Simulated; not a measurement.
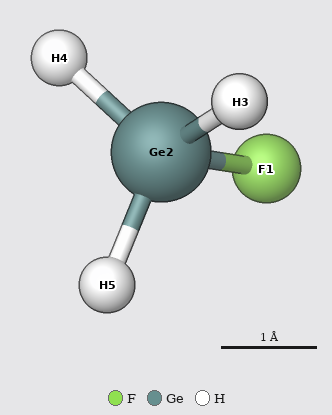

*The structure as given in the input (ball-and-stick view, seen at an oblique angle; atoms are numbered from 1 in the order of the input). Sticks mark near contacts.*

Bond lengths as drawn: F–Ge 1.74 Å and Ge–H 1.53 Å.

# GeH3F: geometry relaxation

GeH3F, SMILES [F][GeH3], set up with BCCD/def2-mTZVP, RHF.

The geometry comes from this level: PBE0-D4/def2-TZVP.

Input file:
```yaml
crystal:
  periodic: [false, false, false]
  atoms:
    - {symbol: F, position_ang: [-1.046500, 0.474300, 1.162200]}
    - {symbol: Ge, position_ang: [0.068200, -0.041600, -0.072800]}
    - {symbol: H, position_ang: [1.331000, -0.512000, 0.658600]}
    - {symbol: H, position_ang: [-0.627800, -1.178000, -0.831200]}
    - {symbol: H, position_ang: [0.325100, 1.183600, -0.958100]}
basis:
  gaussian:
    orbitals: def2-mTZVP
    fitting: {mean_field: def2-universal-jkfit, correlation: def2-SVP-rifit.json}
    symmetry_tolerance_ang: 0.001
scf:
  lower_state_search: full
relax: {}
correlation:
  method: bccd
  diis_vectors: 2
accuracy: low
```

Machine: 1 thread of Arm Neoverse V2, 24 GiB of memory available, shared host.

Command:
```bash
dft run in.yaml --threads 1 --pin off --max-ram 2610MiB --events-out events.jsonl --progress --plain --runs-dir runs
```

Log:
```
Error: invalid value for `basis.gaussian.symmetry_tolerance_ang`: it would undo steps that are shorter; leave it out where atoms move
```

Outcome:

- outcome: refused by the program

Diagnosis:

The program refused the input: “invalid value for `basis.gaussian.symmetry_tolerance_ang`: it would undo steps that are shorter; leave it out where atoms move” The input asks for low accuracy.

Time and hardware: the run behind this (5 atoms in its input) lasted 0.02 s of wall time on one thread of Arm Neoverse V2. The machine was shared, and the program was a development build.
